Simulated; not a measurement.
Run report: BNH₄ClOF, molecular dynamics (part 1 of 3)

The run: molecular dynamics of BNH₄ClOF. Method and program: RHF/6-31G*.

It belongs to a series of runs on one base structure; here: dynamics from the highest image of the converged band. Figures and captions count atoms from 1; the log counts them from 0 in places.

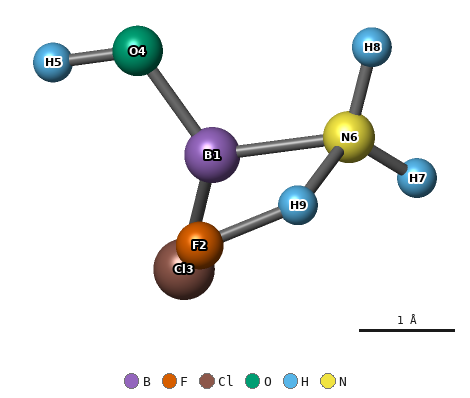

Figure 1. The input geometry (ball-and-stick view, seen at a tilt; atoms are numbered from 1 in the order of the input).

Input
```yaml
crystal:
  periodic: [false, false, false]
  atoms:
    - { symbol: B, position_ang: [0.01401, 0.357233, 0.037857] }
    - { symbol: F, position_ang: [0.001687, -0.218864, 1.730876] }
    - { symbol: Cl, position_ang: [1.33664, -0.590984, -0.746902] }
    - { symbol: O, position_ang: [-1.253654, 0.298226, -0.434457] }
    - { symbol: H, position_ang: [-1.481547, -0.525794, -0.840729] }
    - { symbol: "N", position_ang: [0.399637, 1.682014, 0.673093] }
    - { symbol: H, position_ang: [1.320868, 2.029563, 0.493084] }
    - { symbol: H, position_ang: [-0.284403, 2.40639, 0.563641] }
    - { symbol: H, position_ang: [0.256761, 0.87422, 1.679935] }
basis:
  gaussian: { orbitals: "6-31G*" }
hamiltonian:
  xc: hf
md:
  timestep: 0.5
  n_steps: 200
  ensemble: nve
  temperature: 300.0
  initial_velocities: maxwell_boltzmann
  seed: 5020
```

Machine: 1 thread of Arm Neoverse V1, 24 GiB of memory available, shared host.

Run as:
```bash
dft run input.yaml --threads 1 --pin off --max-ram 2048MiB --backend cpu --events-out ev --progress --plain --runs-dir out
```

What the program printed
```
Engine: dft, aarch64-unknown-linux-gnu
Functional definition: HF
  exchange = exact_x
  correlation = 0
924 factors; integrals over basis functions are off by at most 4.7e-4 eV
mean field evaluation 1: about -19462.1066 eV, gradient 4.1e1 eV
mean field evaluation 2: about -19462.1670 eV, gradient 4.1e1 eV
mean field evaluation 4: about -19465.4189 eV, gradient 3.1e0 eV
mean field evaluation 8: about -19465.4509 eV, gradient 1.4e-4 eV
mean field -19465.45085483 eV, -715.3421247586 hartree, gradient 1.7e-5 eV, S^2 0.000000; 0 other end points of the search recorded, 0 dependent functions left out
the calculation of the forces begins
reference -19465.45085483 eV, -715.3421247586 hartree; 25, 25 occupied and 62, 62 virtual orbitals, 924 factors
md step     0: t =     0.00 fs  T =   300.0 K  F+E_penalty+E_count = -19465.45085483 eV  E_kin = 0.271446 eV  conserved = -19465.17940884 eV  (34 SCF iters)
these checks for a lower state are left out or cut short: starts, cluster_reference, orbital_swaps, neighbouring_geometries, increment
924 factors; integrals over basis functions are off by at most 4.7e-4 eV
mean field evaluation 16: about -19465.4372 eV, gradient 1.2e-3 eV
mean field -19465.43723058 eV, -715.3416240765 hartree, gradient 9.9e-6 eV, S^2 0.000000; 0 other end points of the search recorded, 0 dependent functions left out
the calculation of the forces begins
reference -19465.43723058 eV, -715.3416240765 hartree; 25, 25 occupied and 62, 62 virtual orbitals, 924 factors
md step     1: t =     0.50 fs  T =   285.5 K  F+E_penalty+E_count = -19465.43723058 eV  E_kin = 0.258345 eV  conserved = -19465.17888511 eV  (34 SCF iters)
[... from here on the SCF iterations and repeated set-up lines of each step are left out, up to the last step ...]
md step     2: t =     1.00 fs  T =   249.0 K  F+E_penalty+E_count = -19465.40321013 eV  E_kin = 0.225287 eV  conserved = -19465.17792333 eV  (34 SCF iters)
md step     3: t =     1.50 fs  T =   206.0 K  F+E_penalty+E_count = -19465.36337884 eV  E_kin = 0.186402 eV  conserved = -19465.17697642 eV  (33 SCF iters)
md step     4: t =     2.00 fs  T =   172.5 K  F+E_penalty+E_count = -19465.33244169 eV  E_kin = 0.156062 eV  conserved = -19465.17637959 eV  (26 SCF iters)
md step     5: t =     2.50 fs  T =   158.6 K  F+E_penalty+E_count = -19465.31978070 eV  E_kin = 0.143481 eV  conserved = -19465.17629964 eV  (26 SCF iters)
md step     6: t =     3.00 fs  T =   165.7 K  F+E_penalty+E_count = -19465.32666742 eV  E_kin = 0.149928 eV  conserved = -19465.17673964 eV  (26 SCF iters)
md step     7: t =     3.50 fs  T =   186.4 K  F+E_penalty+E_count = -19465.34620099 eV  E_kin = 0.168656 eV  conserved = -19465.17754478 eV  (33 SCF iters)
md step     8: t =     4.00 fs  T =   207.2 K  F+E_penalty+E_count = -19465.36588540 eV  E_kin = 0.187478 eV  conserved = -19465.17840765 eV  (34 SCF iters)
md step     9: t =     4.50 fs  T =   214.1 K  F+E_penalty+E_count = -19465.37262540 eV  E_kin = 0.193704 eV  conserved = -19465.17892148 eV  (33 SCF iters)
md step    10: t =     5.00 fs  T =   199.3 K  F+E_penalty+E_count = -19465.35909388 eV  E_kin = 0.180352 eV  conserved = -19465.17874221 eV  (33 SCF iters)
md step    11: t =     5.50 fs  T =   166.9 K  F+E_penalty+E_count = -19465.32881959 eV  E_kin = 0.150977 eV  conserved = -19465.17784229 eV  (33 SCF iters)
md step    12: t =     6.00 fs  T =   132.1 K  F+E_penalty+E_count = -19465.29620051 eV  E_kin = 0.119524 eV  conserved = -19465.17667618 eV  (33 SCF iters)
md step    13: t =     6.50 fs  T =   114.2 K  F+E_penalty+E_count = -19465.27929777 eV  E_kin = 0.103307 eV  conserved = -19465.17599127 eV  (25 SCF iters)
md step    14: t =     7.00 fs  T =   124.1 K  F+E_penalty+E_count = -19465.28855436 eV  E_kin = 0.112272 eV  conserved = -19465.17628215 eV  (26 SCF iters)
md step    15: t =     7.50 fs  T =   157.1 K  F+E_penalty+E_count = -19465.31952267 eV  E_kin = 0.142174 eV  conserved = -19465.17734902 eV  (34 SCF iters)
md step    16: t =     8.00 fs  T =   196.0 K  F+E_penalty+E_count = -19465.35584846 eV  E_kin = 0.177386 eV  conserved = -19465.17846229 eV  (34 SCF iters)
md step    17: t =     8.50 fs  T =   222.3 K  F+E_penalty+E_count = -19465.38011694 eV  E_kin = 0.201150 eV  conserved = -19465.17896666 eV  (34 SCF iters)
md step    18: t =     9.00 fs  T =   226.8 K  F+E_penalty+E_count = -19465.38387386 eV  E_kin = 0.205180 eV  conserved = -19465.17869339 eV  (34 SCF iters)
md step    19: t =     9.50 fs  T =   212.9 K  F+E_penalty+E_count = -19465.37058663 eV  E_kin = 0.192681 eV  conserved = -19465.17790590 eV  (33 SCF iters)
md step    20: t =    10.00 fs  T =   193.3 K  F+E_penalty+E_count = -19465.35195515 eV  E_kin = 0.174939 eV  conserved = -19465.17701652 eV  (33 SCF iters)
md step    21: t =    10.50 fs  T =   182.6 K  F+E_penalty+E_count = -19465.34162620 eV  E_kin = 0.165264 eV  conserved = -19465.17636234 eV  (33 SCF iters)
md step    22: t =    11.00 fs  T =   192.0 K  F+E_penalty+E_count = -19465.34982949 eV  E_kin = 0.173711 eV  conserved = -19465.17611818 eV  (34 SCF iters)
md step    23: t =    11.50 fs  T =   225.7 K  F+E_penalty+E_count = -19465.38050396 eV  E_kin = 0.204211 eV  conserved = -19465.17629328 eV  (34 SCF iters)
md step    24: t =    12.00 fs  T =   281.1 K  F+E_penalty+E_count = -19465.43110982 eV  E_kin = 0.254348 eV  conserved = -19465.17676177 eV  (33 SCF iters)
md step    25: t =    12.50 fs  T =   350.7 K  F+E_penalty+E_count = -19465.49466939 eV  E_kin = 0.317349 eV  conserved = -19465.17732028 eV  (34 SCF iters)
md step    26: t =    13.00 fs  T =   425.8 K  F+E_penalty+E_count = -19465.56307280 eV  E_kin = 0.385288 eV  conserved = -19465.17778486 eV  (33 SCF iters)
md step    27: t =    13.50 fs  T =   499.5 K  F+E_penalty+E_count = -19465.63009133 eV  E_kin = 0.451990 eV  conserved = -19465.17810116 eV  (32 SCF iters)
md step    28: t =    14.00 fs  T =   568.1 K  F+E_penalty+E_count = -19465.69243502 eV  E_kin = 0.514058 eV  conserved = -19465.17837684 eV  (32 SCF iters)
md step    29: t =    14.50 fs  T =   629.5 K  F+E_penalty+E_count = -19465.74836895 eV  E_kin = 0.569597 eV  conserved = -19465.17877197 eV  (31 SCF iters)
md step    30: t =    15.00 fs  T =   681.0 K  F+E_penalty+E_count = -19465.79548878 eV  E_kin = 0.616215 eV  conserved = -19465.17927404 eV  (33 SCF iters)
md step    31: t =    15.50 fs  T =   720.0 K  F+E_penalty+E_count = -19465.83094340 eV  E_kin = 0.651491 eV  conserved = -19465.17945238 eV  (33 SCF iters)
md step    32: t =    16.00 fs  T =   750.2 K  F+E_penalty+E_count = -19465.85735170 eV  E_kin = 0.678787 eV  conserved = -19465.17856466 eV  (33 SCF iters)
md step    33: t =    16.50 fs  T =   790.5 K  F+E_penalty+E_count = -19465.89188198 eV  E_kin = 0.715234 eV  conserved = -19465.17664783 eV  (33 SCF iters)
md step    34: t =    17.00 fs  T =   870.6 K  F+E_penalty+E_count = -19465.96330805 eV  E_kin = 0.787720 eV  conserved = -19465.17558769 eV  (33 SCF iters)
md step    35: t =    17.50 fs  T =  1003.7 K  F+E_penalty+E_count = -19466.08542225 eV  E_kin = 0.908150 eV  conserved = -19465.17727190 eV  (33 SCF iters)
md step    36: t =    18.00 fs  T =  1163.2 K  F+E_penalty+E_count = -19466.23300906 eV  E_kin = 1.052448 eV  conserved = -19465.18056126 eV  (33 SCF iters)
md step    37: t =    18.50 fs  T =  1299.1 K  F+E_penalty+E_count = -19466.35804441 eV  E_kin = 1.175417 eV  conserved = -19465.18262758 eV  (32 SCF iters)
md step    38: t =    19.00 fs  T =  1377.5 K  F+E_penalty+E_count = -19466.42879289 eV  E_kin = 1.246431 eV  conserved = -19465.18236152 eV  (34 SCF iters)
md step    39: t =    19.50 fs  T =  1399.7 K  F+E_penalty+E_count = -19466.44711518 eV  E_kin = 1.266471 eV  conserved = -19465.18064430 eV  (34 SCF iters)
md step    40: t =    20.00 fs  T =  1391.3 K  F+E_penalty+E_count = -19466.43757847 eV  E_kin = 1.258877 eV  conserved = -19465.17870126 eV  (33 SCF iters)
md step    41: t =    20.50 fs  T =  1384.3 K  F+E_penalty+E_count = -19466.42975425 eV  E_kin = 1.252548 eV  conserved = -19465.17720662 eV  (34 SCF iters)
md step    42: t =    21.00 fs  T =  1404.7 K  F+E_penalty+E_count = -19466.44739315 eV  E_kin = 1.271036 eV  conserved = -19465.17635760 eV  (33 SCF iters)
md step    43: t =    21.50 fs  T =  1468.1 K  F+E_penalty+E_count = -19466.50453813 eV  E_kin = 1.328334 eV  conserved = -19465.17620409 eV  (33 SCF iters)
md step    44: t =    22.00 fs  T =  1577.6 K  F+E_penalty+E_count = -19466.60421296 eV  E_kin = 1.427416 eV  conserved = -19465.17679689 eV  (33 SCF iters)
md step    45: t =    22.50 fs  T =  1723.6 K  F+E_penalty+E_count = -19466.73760039 eV  E_kin = 1.559510 eV  conserved = -19465.17809069 eV  (33 SCF iters)
md step    46: t =    23.00 fs  T =  1884.4 K  F+E_penalty+E_count = -19466.88492539 eV  E_kin = 1.705068 eV  conserved = -19465.17985763 eV  (33 SCF iters)
md step    47: t =    23.50 fs  T =  2030.6 K  F+E_penalty+E_count = -19467.01913435 eV  E_kin = 1.837315 eV  conserved = -19465.18181948 eV  (33 SCF iters)
md step    48: t =    24.00 fs  T =  2129.6 K  F+E_penalty+E_count = -19467.11062656 eV  E_kin = 1.926860 eV  conserved = -19465.18376618 eV  (33 SCF iters)
md step    49: t =    24.50 fs  T =  2151.4 K  F+E_penalty+E_count = -19467.13179590 eV  E_kin = 1.946599 eV  conserved = -19465.18519706 eV  (33 SCF iters)
md step    50: t =    25.00 fs  T =  2079.3 K  F+E_penalty+E_count = -19467.06625123 eV  E_kin = 1.881435 eV  conserved = -19465.18481630 eV  (33 SCF iters)
md step    51: t =    25.50 fs  T =  1929.9 K  F+E_penalty+E_count = -19466.92769871 eV  E_kin = 1.746195 eV  conserved = -19465.18150389 eV  (33 SCF iters)
md step    52: t =    26.00 fs  T =  1762.6 K  F+E_penalty+E_count = -19466.77201234 eV  E_kin = 1.594871 eV  conserved = -19465.17714126 eV  (33 SCF iters)
md step    53: t =    26.50 fs  T =  1646.4 K  F+E_penalty+E_count = -19466.66598072 eV  E_kin = 1.489721 eV  conserved = -19465.17625986 eV  (33 SCF iters)
md step    54: t =    27.00 fs  T =  1596.3 K  F+E_penalty+E_count = -19466.62413927 eV  E_kin = 1.444347 eV  conserved = -19465.17979267 eV  (33 SCF iters)
md step    55: t =    27.50 fs  T =  1561.5 K  F+E_penalty+E_count = -19466.59633200 eV  E_kin = 1.412920 eV  conserved = -19465.18341225 eV  (34 SCF iters)
md step    56: t =    28.00 fs  T =  1484.5 K  F+E_penalty+E_count = -19466.52696140 eV  E_kin = 1.343175 eV  conserved = -19465.18378659 eV  (34 SCF iters)
md step    57: t =    28.50 fs  T =  1352.5 K  F+E_penalty+E_count = -19466.40513908 eV  E_kin = 1.223732 eV  conserved = -19465.18140710 eV  (34 SCF iters)
md step    58: t =    29.00 fs  T =  1198.0 K  F+E_penalty+E_count = -19466.26217687 eV  E_kin = 1.083935 eV  conserved = -19465.17824230 eV  (33 SCF iters)
md step    59: t =    29.50 fs  T =  1070.1 K  F+E_penalty+E_count = -19466.14398253 eV  E_kin = 0.968214 eV  conserved = -19465.17576865 eV  (33 SCF iters)
md step    60: t =    30.00 fs  T =  1009.2 K  F+E_penalty+E_count = -19466.08782036 eV  E_kin = 0.913150 eV  conserved = -19465.17467077 eV  (33 SCF iters)
md step    61: t =    30.50 fs  T =  1033.9 K  F+E_penalty+E_count = -19466.11053960 eV  E_kin = 0.935510 eV  conserved = -19465.17503000 eV  (33 SCF iters)
md step    62: t =    31.00 fs  T =  1138.4 K  F+E_penalty+E_count = -19466.20651760 eV  E_kin = 1.030046 eV  conserved = -19465.17647157 eV  (33 SCF iters)
md step    63: t =    31.50 fs  T =  1298.1 K  F+E_penalty+E_count = -19466.35296468 eV  E_kin = 1.174558 eV  conserved = -19465.17840660 eV  (33 SCF iters)
md step    64: t =    32.00 fs  T =  1479.2 K  F+E_penalty+E_count = -19466.51881224 eV  E_kin = 1.338432 eV  conserved = -19465.18038011 eV  (33 SCF iters)
md step    65: t =    32.50 fs  T =  1646.4 K  F+E_penalty+E_count = -19466.67198638 eV  E_kin = 1.489699 eV  conserved = -19465.18228720 eV  (33 SCF iters)
md step    66: t =    33.00 fs  T =  1765.9 K  F+E_penalty+E_count = -19466.78196977 eV  E_kin = 1.597785 eV  conserved = -19465.18418451 eV  (33 SCF iters)
md step    67: t =    33.50 fs  T =  1807.0 K  F+E_penalty+E_count = -19466.82062297 eV  E_kin = 1.635017 eV  conserved = -19465.18560623 eV  (32 SCF iters)
md step    68: t =    34.00 fs  T =  1752.8 K  F+E_penalty+E_count = -19466.77094374 eV  E_kin = 1.585996 eV  conserved = -19465.18494766 eV  (33 SCF iters)
md step    69: t =    34.50 fs  T =  1624.2 K  F+E_penalty+E_count = -19466.65029749 eV  E_kin = 1.469587 eV  conserved = -19465.18071023 eV  (33 SCF iters)
md step    70: t =    35.00 fs  T =  1494.0 K  F+E_penalty+E_count = -19466.52699805 eV  E_kin = 1.351819 eV  conserved = -19465.17517888 eV  (33 SCF iters)
md step    71: t =    35.50 fs  T =  1445.6 K  F+E_penalty+E_count = -19466.48220627 eV  E_kin = 1.307981 eV  conserved = -19465.17422553 eV  (33 SCF iters)
md step    72: t =    36.00 fs  T =  1491.8 K  F+E_penalty+E_count = -19466.52886518 eV  E_kin = 1.349818 eV  conserved = -19465.17904670 eV  (33 SCF iters)
md step    73: t =    36.50 fs  T =  1560.9 K  F+E_penalty+E_count = -19466.59627585 eV  E_kin = 1.412342 eV  conserved = -19465.18393391 eV  (33 SCF iters)
md step    74: t =    37.00 fs  T =  1572.8 K  F+E_penalty+E_count = -19466.60783267 eV  E_kin = 1.423093 eV  conserved = -19465.18473982 eV  (33 SCF iters)
md step    75: t =    37.50 fs  T =  1504.3 K  F+E_penalty+E_count = -19466.54345087 eV  E_kin = 1.361142 eV  conserved = -19465.18230935 eV  (33 SCF iters)
md step    76: t =    38.00 fs  T =  1385.9 K  F+E_penalty+E_count = -19466.43314272 eV  E_kin = 1.253991 eV  conserved = -19465.17915159 eV  (33 SCF iters)
md step    77: t =    38.50 fs  T =  1265.2 K  F+E_penalty+E_count = -19466.32167496 eV  E_kin = 1.144791 eV  conserved = -19465.17688434 eV  (33 SCF iters)
md step    78: t =    39.00 fs  T =  1179.3 K  F+E_penalty+E_count = -19466.24300149 eV  E_kin = 1.067093 eV  conserved = -19465.17590845 eV  (34 SCF iters)
md step    79: t =    39.50 fs  T =  1145.6 K  F+E_penalty+E_count = -19466.21244538 eV  E_kin = 1.036532 eV  conserved = -19465.17591308 eV  (34 SCF iters)
md step    80: t =    40.00 fs  T =  1164.6 K  F+E_penalty+E_count = -19466.23021089 eV  E_kin = 1.053764 eV  conserved = -19465.17644693 eV  (34 SCF iters)
md step    81: t =    40.50 fs  T =  1227.3 K  F+E_penalty+E_count = -19466.28776378 eV  E_kin = 1.110493 eV  conserved = -19465.17727093 eV  (34 SCF iters)
md step    82: t =    41.00 fs  T =  1318.7 K  F+E_penalty+E_count = -19466.37158719 eV  E_kin = 1.193163 eV  conserved = -19465.17842457 eV  (34 SCF iters)
md step    83: t =    41.50 fs  T =  1417.9 K  F+E_penalty+E_count = -19466.46303965 eV  E_kin = 1.282942 eV  conserved = -19465.18009798 eV  (34 SCF iters)
md step    84: t =    42.00 fs  T =  1496.5 K  F+E_penalty+E_count = -19466.53633494 eV  E_kin = 1.354021 eV  conserved = -19465.18231344 eV  (34 SCF iters)
md step    85: t =    42.50 fs  T =  1520.0 K  F+E_penalty+E_count = -19466.55970232 eV  E_kin = 1.375336 eV  conserved = -19465.18436648 eV  (33 SCF iters)
md step    86: t =    43.00 fs  T =  1462.5 K  F+E_penalty+E_count = -19466.50772859 eV  E_kin = 1.323314 eV  conserved = -19465.18441485 eV  (33 SCF iters)
md step    87: t =    43.50 fs  T =  1334.8 K  F+E_penalty+E_count = -19466.38852034 eV  E_kin = 1.207796 eV  conserved = -19465.18072405 eV  (33 SCF iters)
md step    88: t =    44.00 fs  T =  1203.4 K  F+E_penalty+E_count = -19466.26415531 eV  E_kin = 1.088894 eV  conserved = -19465.17526146 eV  (33 SCF iters)
md step    89: t =    44.50 fs  T =  1152.2 K  F+E_penalty+E_count = -19466.21651103 eV  E_kin = 1.042579 eV  conserved = -19465.17393248 eV  (34 SCF iters)
md step    90: t =    45.00 fs  T =  1200.5 K  F+E_penalty+E_count = -19466.26472345 eV  E_kin = 1.086196 eV  conserved = -19465.17852775 eV  (34 SCF iters)
md step    91: t =    45.50 fs  T =  1279.8 K  F+E_penalty+E_count = -19466.34162808 eV  E_kin = 1.158004 eV  conserved = -19465.18362381 eV  (33 SCF iters)
md step    92: t =    46.00 fs  T =  1307.0 K  F+E_penalty+E_count = -19466.36746761 eV  E_kin = 1.182593 eV  conserved = -19465.18487438 eV  (33 SCF iters)
md step    93: t =    46.50 fs  T =  1250.9 K  F+E_penalty+E_count = -19466.31483628 eV  E_kin = 1.131864 eV  conserved = -19465.18297233 eV  (33 SCF iters)
md step    94: t =    47.00 fs  T =  1132.5 K  F+E_penalty+E_count = -19466.20498564 eV  E_kin = 1.024730 eV  conserved = -19465.18025587 eV  (32 SCF iters)
md step    95: t =    47.50 fs  T =   991.9 K  F+E_penalty+E_count = -19466.07555442 eV  E_kin = 0.897510 eV  conserved = -19465.17804414 eV  (33 SCF iters)
md step    96: t =    48.00 fs  T =   865.3 K  F+E_penalty+E_count = -19465.95950893 eV  E_kin = 0.782932 eV  conserved = -19465.17657720 eV  (32 SCF iters)
md step    97: t =    48.50 fs  T =   778.0 K  F+E_penalty+E_count = -19465.87967839 eV  E_kin = 0.703962 eV  conserved = -19465.17571647 eV  (32 SCF iters)
md step    98: t =    49.00 fs  T =   745.3 K  F+E_penalty+E_count = -19465.84975795 eV  E_kin = 0.674398 eV  conserved = -19465.17536011 eV  (34 SCF iters)
md step    99: t =    49.50 fs  T =   773.5 K  F+E_penalty+E_count = -19465.87539794 eV  E_kin = 0.699859 eV  conserved = -19465.17553849 eV  (34 SCF iters)
md step   100: t =    50.00 fs  T =   858.9 K  F+E_penalty+E_count = -19465.95357308 eV  E_kin = 0.777173 eV  conserved = -19465.17639998 eV  (34 SCF iters)
md step   101: t =    50.50 fs  T =   986.1 K  F+E_penalty+E_count = -19466.07039363 eV  E_kin = 0.892240 eV  conserved = -19465.17815345 eV  (33 SCF iters)
md step   102: t =    51.00 fs  T =  1124.7 K  F+E_penalty+E_count = -19466.19848407 eV  E_kin = 1.017622 eV  conserved = -19465.18086191 eV  (33 SCF iters)
md step   103: t =    51.50 fs  T =  1230.6 K  F+E_penalty+E_count = -19466.29740597 eV  E_kin = 1.113467 eV  conserved = -19465.18393936 eV  (34 SCF iters)
md step   104: t =    52.00 fs  T =  1258.8 K  F+E_penalty+E_count = -19466.32456738 eV  E_kin = 1.139024 eV  conserved = -19465.18554369 eV  (33 SCF iters)
md step   105: t =    52.50 fs  T =  1194.3 K  F+E_penalty+E_count = -19466.26375441 eV  E_kin = 1.080613 eV  conserved = -19465.18314146 eV  (33 SCF iters)
md step   106: t =    53.00 fs  T =  1085.3 K  F+E_penalty+E_count = -19466.15897531 eV  E_kin = 0.982002 eV  conserved = -19465.17697294 eV  (33 SCF iters)
md step   107: t =    53.50 fs  T =  1029.1 K  F+E_penalty+E_count = -19466.10399233 eV  E_kin = 0.931119 eV  conserved = -19465.17287314 eV  (33 SCF iters)
```

Cost: the run behind this (9 atoms in its input) took 5.5 min of wall time on one thread of Arm Neoverse V1. The machine was shared, and the program was a development build.
